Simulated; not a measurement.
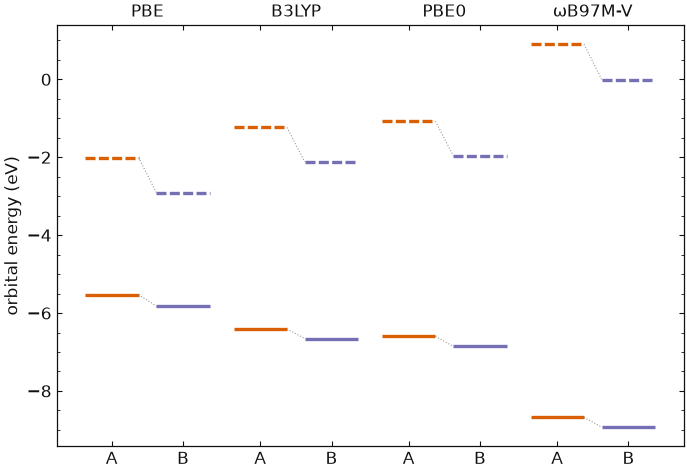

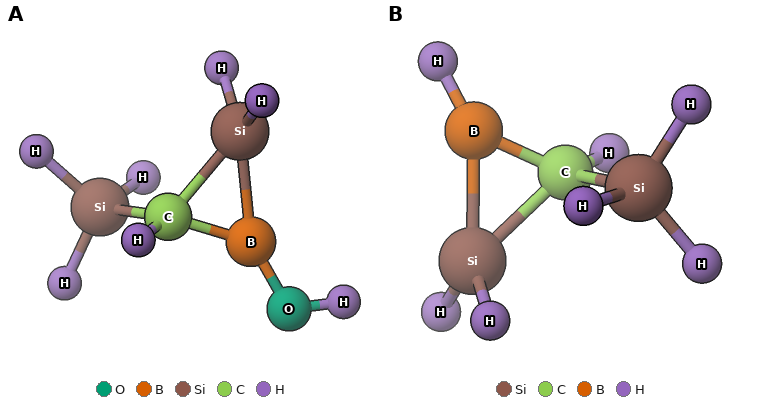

One change: A, CH₇BOSi₂ (SMILES OB1[SiH2][C@H]1[SiH3]), becomes B, CH₇BSi₂ (SMILES [SiH3][C@@H]1B[SiH2]1). OH on B is replaced by H. HOMO (solid) and LUMO (dashed) computed in def2-TZVPP at PBE0-D4/def2-TZVP geometries, both minima by their frequencies, gas phase. Empty levels above zero depend strongly on the basis.

Question: What does the change do to HOMO and LUMO?

Answer: PBE: the HOMO falls by 0.30 eV, the LUMO falls by 0.90 eV, and the separation goes from 3.52 to 2.91 eV. B3LYP: the HOMO falls by 0.25 eV, the LUMO falls by 0.89 eV, and the separation goes from 5.17 to 4.53 eV. PBE0: the HOMO falls by 0.26 eV, the LUMO falls by 0.88 eV, and the separation goes from 5.52 to 4.89 eV. ωB97M-V: the HOMO falls by 0.25 eV, the LUMO falls by 0.91 eV, and the separation goes from 9.58 to 8.92 eV.

Question: Do the functionals agree on the effect?

Answer: They agree on the direction for both levels; the HOMO shift lies between −0.30 and −0.25 eV and the LUMO shift between −0.91 and −0.88 eV, while the separations themselves differ by up to 6.1 eV between functionals.
